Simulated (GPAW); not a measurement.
# carbon nanotube (3, 3); one C replaced by B: current against bias, fitted and tested on a withheld row

System: carbon nanotube (3, 3); one C replaced by B, 143 C and 1 B in the cell. Cell as run: a = 12.068, b = 12.068, c = 29.514 Å, angles 90.0, 90.0, 90.0°, 144 atoms. From the study “The basis that the transmission of a carbon nanotube (3, 3); one C replaced by B needs”.

Method: GPAW LCAO, PAW setups; Landauer transmission from Green's functions with principal layers (ASE), zero bias; GPAW LCAO, PAW setups; Landauer transmission from Green's functions with principal layers (ASE), zero bias (GPAW 26.7.0). Settings shared by all rows: szp(dzp) basis, PBE, grid spacing 0.2 Å, smearing width 0.1 eV, energies (-3, 3, 0.075) eV, broadening 0.0001 eV, 1×1×3 SCF mesh, 15 k-points along the leads, period 7.37854 Å, temperature 300 K, repeats 2. The geometry was built from estimated bond lengths and not relaxed, so the numbers describe this model structure. The run had no spin polarisation, so a magnetic state, which chains and small molecules with open shells often have, wasn't tested. The currents use the zero-bias T(E) throughout, which holds only while the bias is small against the distance to the nearest feature.

Current through one cell, from the zero-bias transmission. not self-consistent under bias; the bias window is split evenly.

The table, with one value held back:

```
bias (V)  current (μA)
     0.1          14.7
     0.2          29.3
     0.5          73.0
       1             ?
     1.5         211.9
       2         297.1
```

**Question.** Choose a law, fit it, and give the withheld current (bias = 1 V).

**Law.** With a transmission fixed at zero bias and a window split evenly, the current is odd in the bias: the first term is the conductance and the next ones follow the change of the transmission across the window. In symbols, I = c1 V + c3 V³ + c5 V⁵, with current in μA.

**Fit.** Least squares on 5 rows gives c1 = 147.406, c3 = -6.6012 and c5 = 1.7218.

```csv
bias (V),computed,fit,computed − fit
0.1,14.7,14.73,-0.03
0.2,29.3,29.43,-0.13
0.5,73.0,72.93,0.07
1.5,211.9,211.90,0.00
2,297.1,297.10,0.00
```

In this fit the linear term is a conductance of 1.9 G₀ (G₀ = 77.48 μS).

**Prediction.** At bias = 1 V the law predicts 142.53 μA. The computed value is 144.2 μA, 1.67 above the prediction (1.2 % of it). The row lies between fitted rows, so this is an interpolation. The miss is 25 times the rms residual of the fit, 0.07.

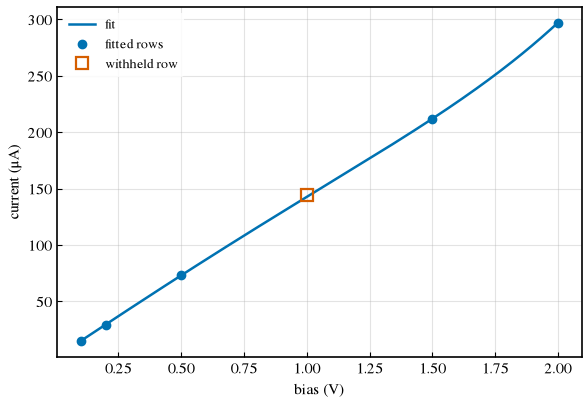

The rows, the fitted law and the withheld row.

The run (GPAW, transmission, PBE, LCAO, BC143, 144 atoms, k-mesh 1×1×3, basis szp(dzp), transverse mesh 1×1) took 22 min on 1 thread of Arm Neoverse V1, shared host.

[Logs are printed without paths, hosts, clocks, repeated set-up lines and the standing remarks that a program may print on its own settings, such as how far it seeks lower states.]

[Hosts, paths, dates, database ids (printed as entryN), source tags and the programs' standing remarks are cut or masked in the printed files.]
